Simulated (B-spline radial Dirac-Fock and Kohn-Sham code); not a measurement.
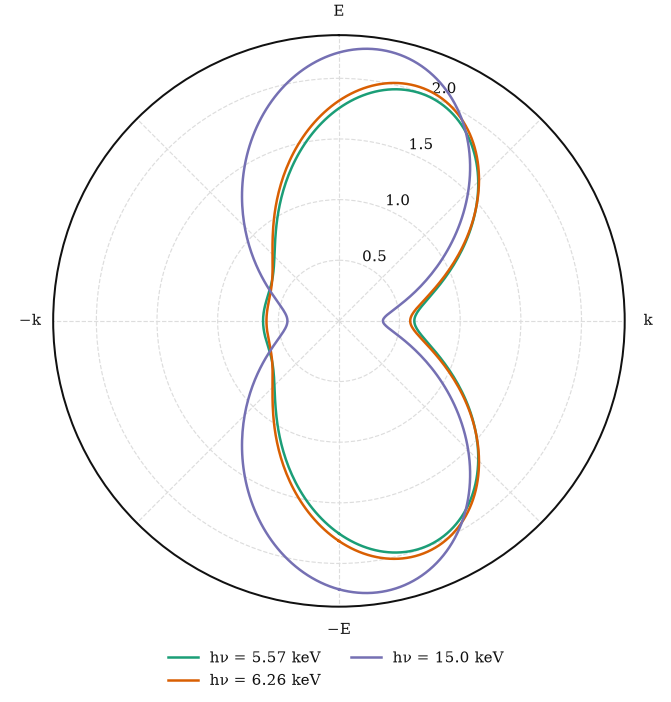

Angular distribution of photoelectrons from O1 (5s) in the plane of the polarisation E (up) and the photon direction k (right), relative to an isotropic one. System: neutral tennessine. The calculation used a Dirac–Hartree–Slater potential; 1 + βP₂(cos θ) + (δ + γ cos²θ) sin θ cos φ with E1 and E1–E2 terms (a B-spline radial code). Open shells are averaged over j.

**What are β, γ and δ at 15.0 keV?**

β = 1.213, γ = 0.639, δ = −0.031.

**Is the pattern at 15.0 keV symmetric between forward and backward?**

No: 45° forward of E it is 1.4 times the value 45° backward, from the non-dipole terms.
